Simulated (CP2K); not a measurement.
**GFN1-xTB run of NBrO (nitrosyl bromide)**

Aim: the vertical singlet–triplet gap of NBrO (nitrosyl bromide) at GFN1-xTB, from 2 runs. 

The calculation is run with CP2K 2026.2.

5 further runs of the same task are left out: 4 that didn't finish, 1 set aside as unsound or not needed.

### Step 1. The structure to begin with

NBrO: 3 atoms, total charge 0, spin state singlet. SMILES: `O=NBr`. Geometry: relaxed at PBE0-D4/def2-TZVP.

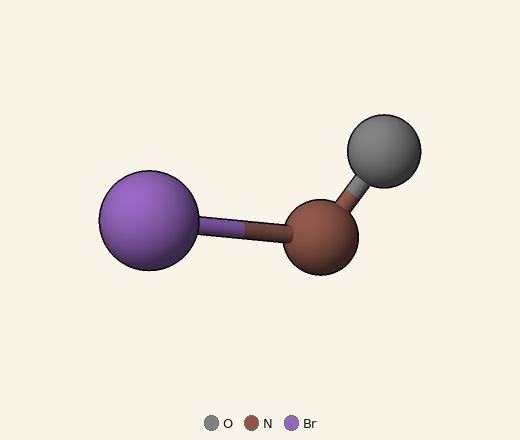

Viewed from a chosen angle; oxygen grey, nitrogen brown, bromine purple.

### Step 2. The energy at GFN1-xTB

Input file molecule.inp:

```
&GLOBAL
    PROJECT_NAME molecule
    RUN_TYPE ENERGY
    PRINT_LEVEL MEDIUM
&END

&FORCE_EVAL
    METHOD Quickstep
    &DFT
        &QS
            METHOD XTB
            EPS_DEFAULT 1.0E-10
            &XTB
                GFN_TYPE 1
                CHECK_ATOMIC_CHARGES F
            &END
        &END
        &POISSON
            PERIODIC NONE
            POISSON_SOLVER ANALYTIC
        &END
        &SCF
            SCF_GUESS ATOMIC
            EPS_SCF 1.0E-07
            MAX_SCF 80
            &DIAGONALIZATION
                ALGORITHM STANDARD
            &END
            &MIXING
                METHOD BROYDEN_MIXING
                ALPHA 0.2
                NBUFFER 8
            &END
        &END
        &PRINT
            &MOMENTS
                PERIODIC F
                REFERENCE COM
                MAX_MOMENT 1
            &END
            &MO ON
                ENERGIES T
                OCCUPATION_NUMBERS T
                NDIGITS 6
                &EACH
                    QS_SCF 0
                &END
                ADD_LAST NUMERIC
            &END
            &HIRSHFELD OFF
            &END
        &END
    &END
    &SUBSYS
        &CELL
            ABC 11.8 11.9 10.8
            PERIODIC NONE
        &END
        &COORD
            O      0.941780    -0.646800     0.448530
            N     -0.044940    -0.636480    -0.092930
            Br    -0.896840     1.283280    -0.355590
        &END
        &TOPOLOGY
            &CENTER_COORDINATES
            &END
        &END
    &END
&END
```

Run with:

```console
$ OMP_NUM_THREADS=1 cp2k.psmp molecule.inp > molecule.out
```

Log, shortened:

```text
CP2K| version string:                                       CP2K version 2026.2
[...]
 GLOBAL| Method name                                                        CP2K
[...]
 GLOBAL| Run type                                                         ENERGY
[...]
                             - Atoms:                                          3
[...]
                             - Spherical basis functions:                     17
[...]
 Number of electrons:                                                         18
[...]
     1 NoMix/Diag. 0.20E+00    0.0     1.46000391       -11.5485805752 -1.15E+01
[...]
    33 Broy./Diag. 0.20E+00    0.0     0.00000001       -11.6484171494  1.59E-09
  *** SCF run converged in    33 steps ***
[...]
 TB_DIPOLE| Moment [Debye]         -0.72388108      -0.67462771      -0.47035052
 TB_DIPOLE| Derivative [a.u.]       0.00000000       0.00000000       0.00000000
[...]
 ENERGY| Total FORCE_EVAL ( QS ) energy [hartree]            -11.648417149360139
[...]
```

Run time: 0.26 s. Hardware: 1 thread of Arm Neoverse V2, shared host.

### Step 3. The triplet at the same level

Input file qs.inp:

```
&FORCE_EVAL
    METHOD QS
    &DFT
        CHARGE 0
        MULTIPLICITY 3
        UKS T
        &QS
            METHOD XTB
            EPS_DEFAULT 1.0E-10
            &XTB
                GFN_TYPE 1
                CHECK_ATOMIC_CHARGES F
            &END XTB
        &END QS
        &POISSON
            PERIODIC NONE
            POISSON_SOLVER ANALYTIC
        &END POISSON
        &SCF
            SCF_GUESS ATOMIC
            EPS_SCF 1.0E-07
            MAX_SCF 80
            &DIAGONALIZATION
                ALGORITHM STANDARD
            &END DIAGONALIZATION
            &MIXING
                METHOD BROYDEN_MIXING
                ALPHA 0.2
                NBUFFER 8
            &END MIXING
        &END SCF
        &PRINT
            &MOMENTS
                PERIODIC F
                REFERENCE COM
                MAX_MOMENT 1
            &END MOMENTS
            &MO ON
                ENERGIES T
                OCCUPATION_NUMBERS T
                NDIGITS 6
                &EACH
                    QS_SCF 0
                &END EACH
                ADD_LAST NUMERIC
            &END MO
            &HIRSHFELD OFF
            &END HIRSHFELD
        &END PRINT
    &END DFT
    &SUBSYS
        &CELL
            ABC [angstrom] 11.8 11.9 10.8
            PERIODIC NONE
        &END CELL
        &COORD
            O      0.941780    -0.646800     0.448530
            N     -0.044940    -0.636480    -0.092930
            Br    -0.896840     1.283280    -0.355590
        &END COORD
        &TOPOLOGY
            &CENTER_COORDINATES
            &END CENTER_COORDINATES
        &END TOPOLOGY
    &END SUBSYS
&END FORCE_EVAL

&GLOBAL
    PROJECT qs
    RUN_TYPE ENERGY
    PRINT_LEVEL MEDIUM
&END GLOBAL
```

Run with:

```console
$ OMP_NUM_THREADS=1 cp2k.psmp -i qs.inp -o qs.out
```

Log, shortened:

```text
CP2K| version string:                                       CP2K version 2026.2
[...]
 GLOBAL| Method name                                                        CP2K
[...]
 GLOBAL| Run type                                                         ENERGY
[...]
                             - Atoms:                                          3
[...]
                             - Spherical basis functions:                     17
[...]
 Number of electrons:                                                         10
[...]
     1 NoMix/Diag. 0.20E+00    0.0     0.48507437       -11.5118165820 -1.15E+01
[...]
    17 Broy./Diag. 0.20E+00    0.0     5.9112E-09       -11.5675115702 -1.61E-08
  *** SCF run converged in    17 steps ***
[...]
 TB_DIPOLE| Moment [Debye]         -1.16919283       0.22869150      -0.61838951
 TB_DIPOLE| Derivative [a.u.]       0.00000000       0.00000000       0.00000000
[...]
 ENERGY| Total FORCE_EVAL ( QS ) energy [hartree]            -11.567511570169540
[...]
```

Run time: 0.26 s. Hardware: 1 thread of Arm Neoverse V2, shared host.

### Step 4. What came out

At GFN1-xTB:

```
                                          quantity         value
                             singlet: total energy  -11.64842 Eh
singlet: dipole moment (from atomic charges alone)        1.10 D
                              singlet: HOMO energy     -12.11 eV
                        singlet: dispersion energy  -1.51 kJ/mol
                             triplet: total energy  -11.56751 Eh
triplet: dipole moment (from atomic charges alone)        1.34 D
       triplet: HOMO energy (highest over α and β)      -9.80 eV
                        triplet: dispersion energy  -1.51 kJ/mol
  vertical energy of the triplet above the singlet      2.202 eV
```

**Reading.** The method runs without spin polarisation, so open shells lack the exchange term that lowers high spin: such gaps come out too high and can have the wrong sign. At this shape the triplet lies 2.20 eV (51 kcal/mol) above the singlet. The dipole (singlet) comes from point charges on the atoms alone, without atomic dipoles, so it is partial. The dipole (triplet) comes from point charges on the atoms alone, without atomic dipoles, so it is partial.
